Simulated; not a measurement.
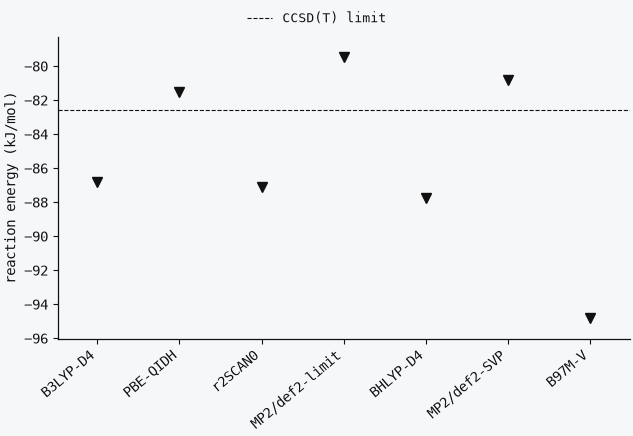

Electronic reaction energy of Si₂NH₇S (N[SiH]([SiH3])S) + HF (F) → Si₂H₅SF (F[SiH]([SiH3])S) + NH₃ (N) (SMILES in brackets) at several levels (functionals in def2-TZVPP unless a basis is named), isolated molecules at PBE0-D4 triple-zeta geometries, minima by their frequencies, no zero-point or thermal terms. The line is frozen-core CCSD(T) at the basis limit (MP2 extrapolated from triple and quadruple zeta, plus CCSD(T) less MP2 in a smaller set). PBE-QIDH holds a correlation term that converges slowly with the basis, so part of the distance to the limit is basis error. No dispersion term is added to PBE-QIDH and r2SCAN0. The distance of MP2/def2-SVP to the limit includes basis error.

**Which level comes closest to the line (CCSD(T) limit), and which misses most?**

Closest PBE-QIDH (−81.5 kJ/mol), against −82.6 kJ/mol; farthest B97M-V (−94.8 kJ/mol).

**What do zero-point energy and temperature add?**

Zero-point change 5.6 kJ/mol; at 298.15 K and 1 bar the CCSD(T) limit plus thermal terms gives an enthalpy of reaction of −78.8 and a free energy of −78.0 kJ/mol (harmonic PBE0-D4 modes, ideal gas).
